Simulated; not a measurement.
# Geometry relaxation, with input and output: Si$_{2}$H$_{5}$ClO (part 1 of 2)

Si$_{2}$H$_{5}$ClO, computed with RKS r2SCAN-D4/def2-SVP.

It belongs to a series of runs on one base structure; here: end point A relaxed. Figures and captions count atoms from 1; the log counts them from 0 in places.

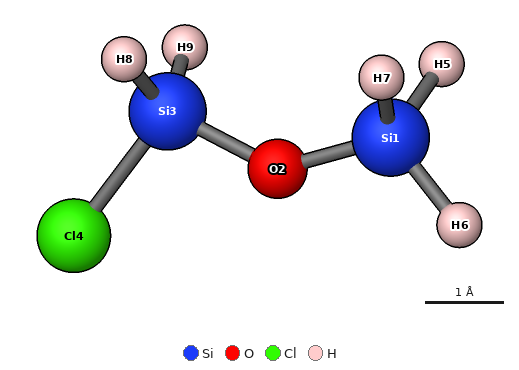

Fig. 1: The input geometry (ball-and-stick view, seen at a tilt; atoms are numbered from 1 in the order of the input). Bond lengths as drawn: Cl–Si 2.09 Å, H–Si 1.42 to 1.53 Å and O–Si 1.61 to 1.67 Å.

The input:
```yaml
crystal:
  periodic: [false, false, false]
  atoms:
    - { symbol: Si, position_ang: [0.478, 1.4412, 0.302] }
    - { symbol: O, position_ang: [0.4911, -0.165, 0.2467] }
    - { symbol: Si, position_ang: [-0.4694, -1.4107, -0.3029] }
    - { symbol: Cl, position_ang: [0.6589, -3.114, 0.1543] }
    - { symbol: H, position_ang: [0.335, 2.0028, -1.1109] }
    - { symbol: H, position_ang: [1.6492, 2.035, 0.9401] }
    - { symbol: H, position_ang: [-0.7423, 1.913, 1.0563] }
    - { symbol: H, position_ang: [-1.6996, -1.4243, 0.4146] }
    - { symbol: H, position_ang: [-0.6124, -1.3243, -1.7172] }
basis:
  gaussian: { orbitals: def2-SVP }
hamiltonian:
  xc: r2scan
  dispersion: d4
relax:
  f_tol: 0.02
  max_steps: 50
```

Launched with:
```bash
dft run input.yaml --threads 2 --pin off --max-ram 3072MiB --backend cpu --events-out ev --progress --plain --runs-dir out
```

Log:
```
The last accepted step is kept in [file] (removed where the run ends without a failure and the disk answers)
Engine: dft, x86_64-unknown-linux-gnu
Functional definition: r2SCAN
  parameter k0 = 0.174
  parameter k1 = 0.065
  parameter a1 = 4.9479
  exchange = r2scan_x(k0 = k0, k1 = k1, a1 = a1)
  correlation = r2scan_c
1020 factors; their error is unknown
mean field evaluation 1: about -30391.4832 eV, gradient 4.9e1 eV
mean field evaluation 2: about -30375.8087 eV, gradient 1.0e2 eV
mean field evaluation 4: about -30395.6548 eV, gradient 2.5e0 eV
mean field evaluation 8: about -30395.6708 eV, gradient 3.2e-2 eV
mean field evaluation 16: about -30395.5922 eV, gradient 4.0e-5 eV
mean field -30395.59222019 eV, -1117.0174112194 hartree, gradient 4.0e-5 eV, S^2 0.000000; 0 other end points of the search recorded, 0 dependent functions left out
the calculation of the forces begins
reference -30395.59223021 eV, -1117.0174115877 hartree; 29, 29 occupied and 64, 64 virtual orbitals, 1020 factors
relax step   1: F+E_penalty+E_count = -30395.64260525 eV  Δ(F+E_penalty+E_count) = +0.000e0 eV  max|allowed force component| = 2.294e0 eV/Å  Δτ_max = 0.0000 Å  (26 SCF iters, accepted)
these checks for a lower state are left out or cut short: starts, cluster_reference, orbital_swaps, neighbouring_geometries, increment
1020 factors; their error is unknown
mean field -30395.77256490 eV, -1117.0240387656 hartree, gradient 2.2e-5 eV, S^2 0.000000; 0 other end points of the search recorded, 0 dependent functions left out
[... from here on the field's lines of each further geometry are left out, up to the last ...]
relax step   2: F+E_penalty+E_count = -30395.82251136 eV  Δ(F+E_penalty+E_count) = -1.799e-1 eV  max|allowed force component| = 1.433e0 eV/Å  Δτ_max = 0.0899 Å  (28 SCF iters, accepted)
relax step   3: F+E_penalty+E_count = -30395.86047703 eV  Δ(F+E_penalty+E_count) = -3.797e-2 eV  max|allowed force component| = 1.127e0 eV/Å  Δτ_max = 0.1971 Å  (34 SCF iters, accepted)
relax step   4: F+E_penalty+E_count = -30395.87819446 eV  Δ(F+E_penalty+E_count) = -1.772e-2 eV  max|allowed force component| = 6.026e-2 eV/Å  Δτ_max = 0.0557 Å  (29 SCF iters, accepted)
relax step   5: F+E_penalty+E_count = -30395.87959002 eV  Δ(F+E_penalty+E_count) = -1.396e-3 eV  max|allowed force component| = 6.812e-2 eV/Å  Δτ_max = 0.0414 Å  (28 SCF iters, accepted)
relax step   6: F+E_penalty+E_count = -30395.88162808 eV  Δ(F+E_penalty+E_count) = -2.038e-3 eV  max|allowed force component| = 2.098e-2 eV/Å  Δτ_max = 0.0718 Å  (28 SCF iters, accepted)
relax step   7: F+E_penalty+E_count = -30395.87993317 eV  Δ(F+E_penalty+E_count) = +1.695e-3 eV  max|allowed force component| = 1.919e-1 eV/Å  Δτ_max = 0.1955 Å  (34 SCF iters, rejected (line search))
relax step   8: F+E_penalty+E_count = -30395.88214602 eV  Δ(F+E_penalty+E_count) = -5.179e-4 eV  max|allowed force component| = 2.653e-2 eV/Å  Δτ_max = 0.0261 Å  (28 SCF iters, accepted)
relax step   9: F+E_penalty+E_count = -30395.88318687 eV  Δ(F+E_penalty+E_count) = -1.041e-3 eV  max|allowed force component| = 8.904e-2 eV/Å  Δτ_max = 0.0976 Å  (29 SCF iters, accepted)
relax step  10: F+E_penalty+E_count = -30395.88189243 eV  Δ(F+E_penalty+E_count) = +1.294e-3 eV  max|allowed force component| = 7.123e-2 eV/Å  Δτ_max = 0.0872 Å  (29 SCF iters, rejected (line search))
relax step  11: F+E_penalty+E_count = -30395.88400787 eV  Δ(F+E_penalty+E_count) = -8.210e-4 eV  max|allowed force component| = 9.459e-2 eV/Å  Δτ_max = 0.0436 Å  (28 SCF iters, accepted)
relax step  12: F+E_penalty+E_count = -30395.88787760 eV  Δ(F+E_penalty+E_count) = -3.870e-3 eV  max|allowed force component| = 6.179e-2 eV/Å  Δτ_max = 0.0750 Å  (28 SCF iters, accepted)
relax step  13: F+E_penalty+E_count = -30395.89212241 eV  Δ(F+E_penalty+E_count) = -4.245e-3 eV  max|allowed force component| = 1.123e-1 eV/Å  Δτ_max = 0.1097 Å  (27 SCF iters, accepted)
relax step  14: F+E_penalty+E_count = -30395.88901130 eV  Δ(F+E_penalty+E_count) = +3.111e-3 eV  max|allowed force component| = 4.208e-1 eV/Å  Δτ_max = 0.1642 Å  (27 SCF iters, rejected (line search))
relax step  15: F+E_penalty+E_count = -30395.89726111 eV  Δ(F+E_penalty+E_count) = -5.139e-3 eV  max|allowed force component| = 1.139e-1 eV/Å  Δτ_max = 0.0821 Å  (28 SCF iters, accepted)
relax step  16: F+E_penalty+E_count = -30395.90194472 eV  Δ(F+E_penalty+E_count) = -4.684e-3 eV  max|allowed force component| = 9.799e-2 eV/Å  Δτ_max = 0.0823 Å  (29 SCF iters, accepted)
relax step  17: F+E_penalty+E_count = -30395.90539992 eV  Δ(F+E_penalty+E_count) = -3.455e-3 eV  max|allowed force component| = 2.283e-1 eV/Å  Δτ_max = 0.1234 Å  (30 SCF iters, accepted)
relax step  18: F+E_penalty+E_count = -30395.91195000 eV  Δ(F+E_penalty+E_count) = -6.550e-3 eV  max|allowed force component| = 1.608e-2 eV/Å  Δτ_max = 0.0618 Å  (28 SCF iters, accepted)
relax step  19: F+E_penalty+E_count = -30395.91346985 eV  Δ(F+E_penalty+E_count) = -1.520e-3 eV  max|allowed force component| = 4.555e-2 eV/Å  Δτ_max = 0.0919 Å  (29 SCF iters, accepted)
the calculation of the forces begins
reference -30395.86263448 eV, -1117.0273487614 hartree; 29, 29 occupied and 64, 64 virtual orbitals, 1020 factors
relax step  20: F+E_penalty+E_count = -30395.91412986 eV  Δ(F+E_penalty+E_count) = -6.600e-4 eV  max|allowed force component| = 8.114e-3 eV/Å  Δτ_max = 0.0173 Å  (29 SCF iters, accepted)
1020 factors; their error is unknown
mean field evaluation 160: about -30395.9414 eV, gradient 1.5e-1 eV
```

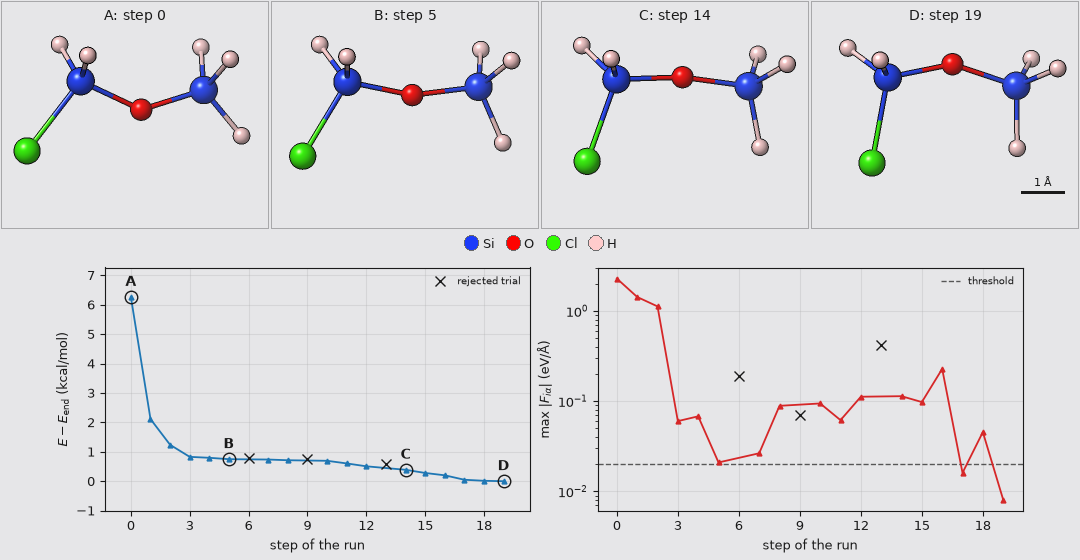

Fig. 2: Frames of the relaxation (ball-and-stick view, seen at a tilt) above the curves, on which the letters mark them (the first geometry is step 0 here and step 1 in the log).

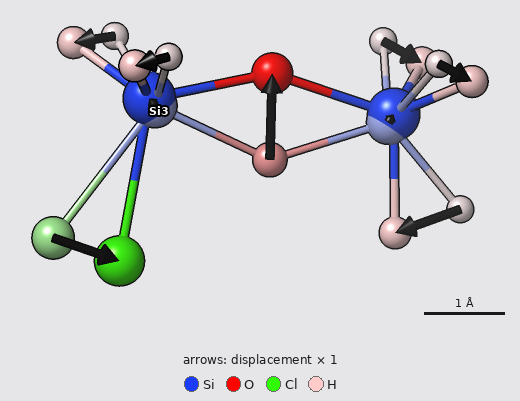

Fig. 3: Start (faint) and end (solid) with the displacements as black arrows, at true length (ball-and-stick view, seen at a tilt). The two geometries are laid on each other by the best rigid fit. The atom that moves furthest after the best rigid fit is O2 (1.08 Å). By element the largest moves are O 1.08 Å, Cl 0.92 Å, H 0.89 Å, Si 0.12 Å. Among the contacts that change: Si3–H8 1.424 → 1.484 Å, Si1–O2 1.607 → 1.665 Å, Si1–H5 1.527 → 1.489 Å, Si1–H6 1.460 → 1.491 Å. Among the angles that change: Si1–O2–Si3 138.9° → 151.1°, O2–Si3–Cl4 103.0° → 109.8°, O2–Si1–H6 114.5° → 110.2°. After 19 geometry steps the energy has fallen by 6.26 kcal/mol. The largest force component goes from 2.3 to 0.0081 eV/Å. The line search rejected the trial steps at points 6, 9, 13 (counted from 0) and went back. (Atoms are counted from 1 in the order of the input.)

```
mean field -30395.86262420 eV, -1117.0273483837 hartree, gradient 1.3e-5 eV, S^2 0.000000; 1 other end points of the search recorded, 0 dependent functions left out
the calculation of the forces begins
reference -30395.86263448 eV, -1117.0273487614 hartree; 29, 29 occupied and 64, 64 virtual orbitals, 1020 factors
Total energy: -30395.91414013 eV, -1117.0292415593 hartree
Atom 0 at     0.406610     1.533670     0.265014 Å, force    -0.003064     0.008049    -0.001850 eV/Å
Atom 1 at    -0.397809     0.176376    -0.266008 Å, force     0.001401    -0.004450     0.002747 eV/Å
Atom 2 at    -0.557086    -1.454344    -0.358806 Å, force    -0.008114     0.005120    -0.007541 eV/Å
Atom 3 at     1.123473    -2.369204     0.434938 Å, force     0.004530    -0.002264     0.003197 eV/Å
Atom 4 at     0.679941     2.413811    -0.905060 Å, force     0.001524     0.001357     0.002503 eV/Å
Atom 5 at     1.690156     1.147478     0.918156 Å, force    -0.000957    -0.005090    -0.002113 eV/Å
Atom 6 at    -0.454773     2.258871     1.241178 Å, force     0.000281    -0.001664    -0.000140 eV/Å
Atom 7 at    -1.731532    -1.894360     0.435423 Å, force     0.003334     0.001788     0.000619 eV/Å
Atom 8 at    -0.670480    -1.858597    -1.781836 Å, force     0.001065    -0.002847     0.002578 eV/Å
Dipole moment:    -0.136947     0.154407    -0.049121 e Å
```

Trajectory as extended XYZ (Å, eV, eV/Å), 20 frames, from step=1 to step=20:
```
9
Properties=species:S:1:pos:R:3:forces:R:3 step=1 energy=-30395.64261
Si    0.4780    1.4412    0.3020   -1.0653   2.2938  -0.5962
O     0.4911   -0.1650    0.2467   -0.2095  -1.8900  -0.1831
Si   -0.4694   -1.4107   -0.3029    2.2076  -0.3334   1.0179
Cl    0.6589   -3.1140    0.1543   -0.4839   0.2711  -0.1776
H     0.3350    2.0028   -1.1109    0.1537  -0.1767   0.4354
H     1.6492    2.0350    0.9401    0.5484  -0.0407   0.2199
H    -0.7423    1.9130    1.0563    0.1881  -0.0784  -0.0510
H    -1.6996   -1.4243    0.4146   -1.1181  -0.0896   0.5899
H    -0.6124   -1.3243   -1.7172   -0.2210   0.0439  -1.2551
9
Properties=species:S:1:pos:R:3:forces:R:3 step=2 energy=-30395.82251
Si    0.4381    1.4933    0.2912   -0.1389   1.3049  -0.1240
O     0.4898   -0.1362    0.2448   -0.2468  -1.4332  -0.1834
Si   -0.4158   -1.4290   -0.2854    0.6878   0.0718   0.3877
Cl    0.6014   -3.1809    0.1367   -0.0484   0.1725  -0.0338
H     0.3630    2.0431   -1.1072   -0.0621  -0.0562   0.1569
H     1.6619    2.0331    0.9278    0.1272  -0.0593   0.0912
H    -0.7558    1.9525    1.0763    0.0667  -0.0352  -0.0959
H    -1.6909   -1.4737    0.4353   -0.3446   0.0074   0.1834
H    -0.6032   -1.3485   -1.7366   -0.0409   0.0273  -0.3821
9
Properties=species:S:1:pos:R:3:forces:R:3 step=3 energy=-30395.86048
Si    0.4522    1.5599    0.2968   -0.1907  -0.5002  -0.1386
O     0.3143   -0.1139    0.1579    0.3731   1.1267   0.2523
Si   -0.4512   -1.4724   -0.3014   -0.1775  -0.4183  -0.1228
Cl    0.7155   -3.1026    0.1949    0.0103  -0.0007   0.0059
H     0.4040    2.1704   -1.0669    0.0245  -0.0331   0.0468
H     1.7327    1.9312    0.9617   -0.0259  -0.1467  -0.0162
H    -0.6963    2.0802    1.0979    0.0418  -0.0230   0.0021
H    -1.7432   -1.6120    0.4156   -0.0402   0.0005   0.0195
H    -0.6396   -1.4870   -1.7734   -0.0153  -0.0052  -0.0490
9
Properties=species:S:1:pos:R:3:forces:R:3 step=4 energy=-30395.87819
Si    0.4425    1.5622    0.2917    0.0122  -0.0055   0.0074
O     0.2847   -0.0853    0.1463   -0.0505  -0.0216  -0.0278
Si   -0.4600   -1.4784   -0.3070    0.0603   0.0507   0.0351
Cl    0.7467   -3.0704    0.2108    0.0071  -0.0071   0.0019
H     0.4178    2.1932   -1.0602   -0.0028  -0.0019  -0.0055
H     1.7357    1.8756    0.9619   -0.0255  -0.0495  -0.0158
H    -0.6833    2.1053    1.1062   -0.0070   0.0012   0.0014
H    -1.7499   -1.6362    0.4147    0.0084   0.0181  -0.0083
H    -0.6459   -1.5122   -1.7814   -0.0021   0.0157   0.0115
```

Run time: the r2SCAN-D4/def2-SVP relaxation behind this (9 atoms in its input) needed 56 s of wall time on 2 threads of AMD EPYC 7R43 (Zen 3), with a peak memory of 0.17 GiB. The host was shared, and the program was a development build.
